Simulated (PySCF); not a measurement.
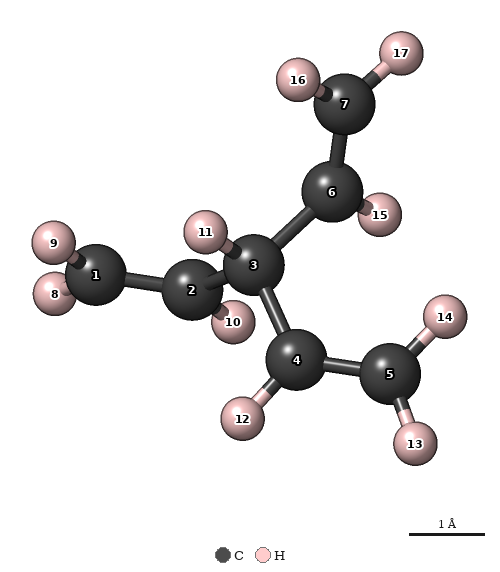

C7H10, before the relaxation. Style: ball-and-stick. Shown at a tilt.

The start comes from GFN2-xTB.

Method: PBE0-D3(BJ)/def2-SVP geometry optimisation, gas phase (PySCF).

```xyz
17

C    -0.9513   -0.2057    2.5545
C    -1.0280   -0.1551    1.2389
C     0.1600   -0.1344    0.3140
C     0.1342   -1.3799   -0.5377
C     0.2805   -1.4161   -1.8481
C     0.1216    1.1238   -0.5030
C     1.0963    2.0113   -0.5491
H    -1.8304   -0.2207    3.1768
H    -0.0041   -0.2325    3.0686
H    -1.9899   -0.1288    0.7435
H     1.0781   -0.1517    0.9140
H    -0.0149   -2.2944    0.0232
H     0.2570   -2.3448   -2.3928
H     0.4381   -0.5240   -2.4309
H    -0.7913    1.2793   -1.0633
H     2.0135    1.8769    0.0011
H     1.0236    2.9091   -1.1396
```

> What does the optimiser find from here?

The largest moves after the best rigid fit, 0.044 Å, are those of H10, H13 and H15. By element the largest moves are H 0.044 Å, C 0.027 Å. Among the contacts that change: C1–H9 1.078 → 1.095 Å, C1–H8 1.077 → 1.093 Å, C1–C2 1.319 → 1.332 Å, C3–H11 1.097 → 1.106 Å. After 4 geometry steps the energy has fallen by 1.62 kcal/mol. The largest force component goes from 0.61 to 0.0073 eV/Å. The run took of the order of 40 core-seconds on a shared host.

The structure at the end:

```xyz
17

C    -0.9522   -0.2067    2.5776
C    -1.0375   -0.1560    1.2489
C     0.1404   -0.1330    0.3055
C     0.1350   -1.3830   -0.5457
C     0.2802   -1.4319   -1.8700
C     0.1271    1.1313   -0.5067
C     1.1114    2.0285   -0.5461
H    -1.8461   -0.2266    3.2064
H     0.0169   -0.2265    3.0870
H    -2.0247   -0.1365    0.7694
H     1.0608   -0.1502    0.9180
H    -0.0017   -2.3149    0.0165
H     0.2700   -2.3854   -2.4041
H     0.4280   -0.5260   -2.4651
H    -0.7815    1.3035   -1.0983
H     2.0331    1.8904    0.0285
H     1.0337    2.9353   -1.1518
```
